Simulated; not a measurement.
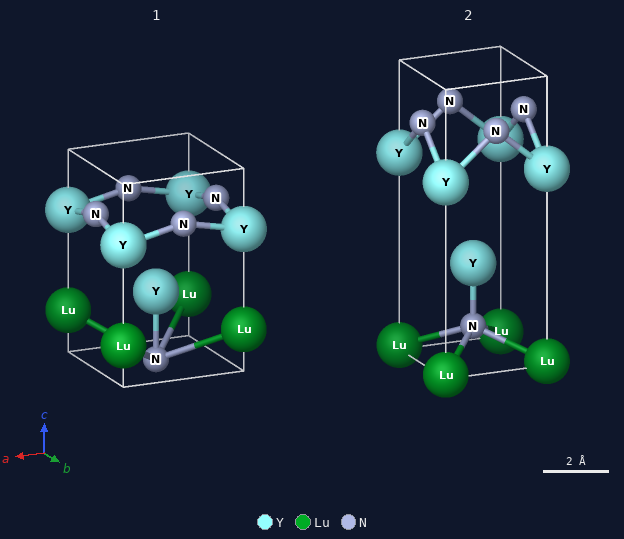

Two geometries of a crystal of Y₂LuN₃ (a generated structure, set up in P4mm) (coarse preliminary run), drawn at one scale. One is the start of a relaxation, the other its converged end. The picture is a ball-and-stick view of the cell of the calculation, seen from a free direction.

Method: DFT PBE, scalar-relativistic, plane waves, PAW. Set-up: plane-wave cutoff 420 eV; k-point mesh 4 × 4 × 4; occupations gaussian; smearing width 0.1 eV; no spin polarisation; cell and atoms relaxed; force threshold 0.04 eV/Å; at most 70 steps.

Q: Which geometry has the lower energy?

A: Structure 2 is the relaxed one. The Lu atom moves most relative to the cell: 1.78 Å along −c. Largest moves by element: Lu 1.78 Å, N 0.91 Å, Y 0.20 Å. The volume changes by +1.0 %, with a = b 4.074 → 3.426 Å (−15.9 %), c 6.523 → 9.314 Å (+42.8 %). Near-neighbour distances that change, for instance: Lu–Y 3.231 → 6.197 Å, Lu–N 3.510 → 2.399 Å, Lu–Y 3.021 → 3.777 Å, Y–Y 4.074 → 3.426 Å. Bond angles that change, for instance: Y–N–Y 156.0° → 100.0°, N–Y–N 156.0° → 100.0°, Y–N–Lu 66.2° → 110.0°. The space group stays P4mm (No. 99). The energy falls by 1541 meV per atom in 21 accepted moves (26 points after the start). Largest force component: 4.4 eV/Å at the start, 0.016 eV/Å at the end. The pressure goes from 11.20 to −0.02 GPa. The line search rejected the trial steps at points 12, 14 of the run. The SCF was repeated 3 times at an unchanged geometry on a basis and grid sized afresh for the cell, which shifted the energy by 70.5 meV per atom at most.

Limits of the set-up: the k-point mesh is coarse for a cell with partly filled bands.

Timing: the PBE cell relaxation behind this (6 atoms in its input) took 8.2 min on one thread of Intel Xeon at 2.5 GHz (Skylake/Cascade Lake), with a peak memory of 0.42 GiB. Command: `dft run input.yaml --threads 1 --pin off --max-ram 2560MiB --backend cpu --events-out ev --progress --plain --runs-dir out`. The host was shared, and the program was a development build.
